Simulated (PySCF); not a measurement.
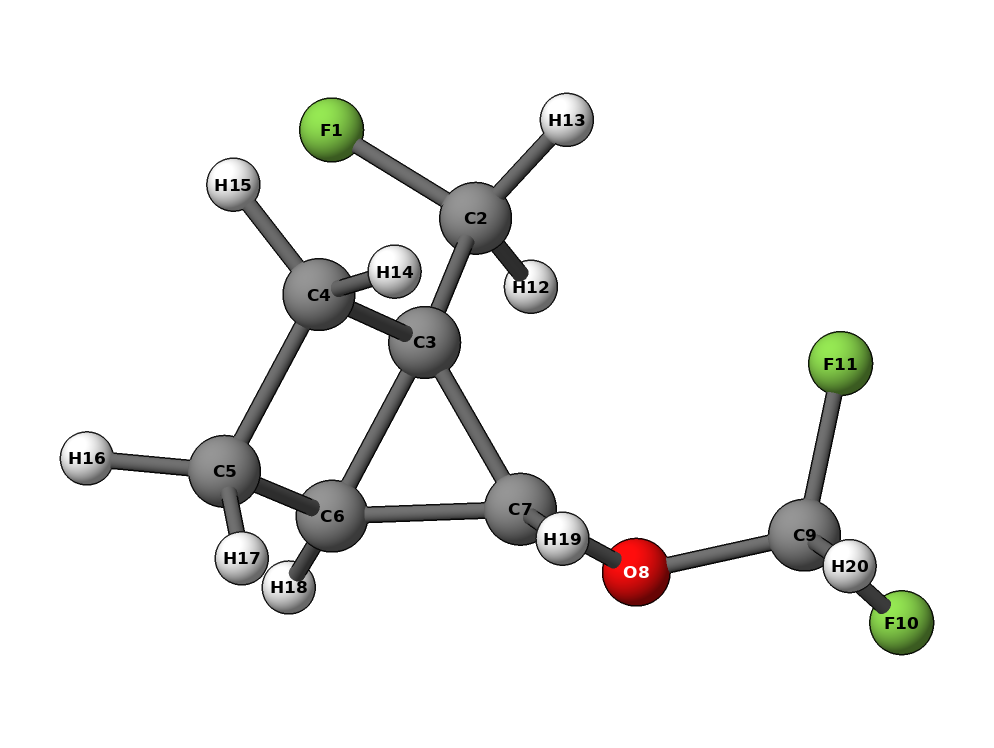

The questions are on ESP-fitted charges. The computed structure is the end point of a GFN2-xTB optimisation. No frequency run is at hand to confirm it as a minimum. Level of theory: PBE0/pcSseg-1, gas phase (PySCF 2.14.0).

Which atom carries the highest charge (most positive or least negative)?

C9 (0.45 e).

And the lowest?

C5 (−0.30 e).

List the ESP-fitted charges.

```json
{"atom": "F1", "value (e)": "−0.22"}
{"atom": "C2", "value (e)": "−0.12"}
{"atom": "C3", "value (e)": "0.11"}
{"atom": "C4", "value (e)": "−0.04"}
{"atom": "C5", "value (e)": "−0.30"}
{"atom": "C6", "value (e)": "0.02"}
{"atom": "C7", "value (e)": "−0.22"}
{"atom": "O8", "value (e)": "−0.27"}
{"atom": "C9", "value (e)": "0.45"}
{"atom": "F10", "value (e)": "−0.19"}
{"atom": "F11", "value (e)": "−0.23"}
{"atom": "H12", "value (e)": "0.17"}
{"atom": "H13", "value (e)": "0.13"}
{"atom": "H14", "value (e)": "0.03"}
{"atom": "H15", "value (e)": "0.09"}
{"atom": "H16", "value (e)": "0.12"}
{"atom": "H17", "value (e)": "0.10"}
{"atom": "H18", "value (e)": "0.11"}
{"atom": "H19", "value (e)": "0.18"}
{"atom": "H20", "value (e)": "0.08"}
```

The PBE0/pcSseg-1 NMR shielding run behind this (20 atoms in its input) took 49 s of wall time on one thread (processor not recorded).
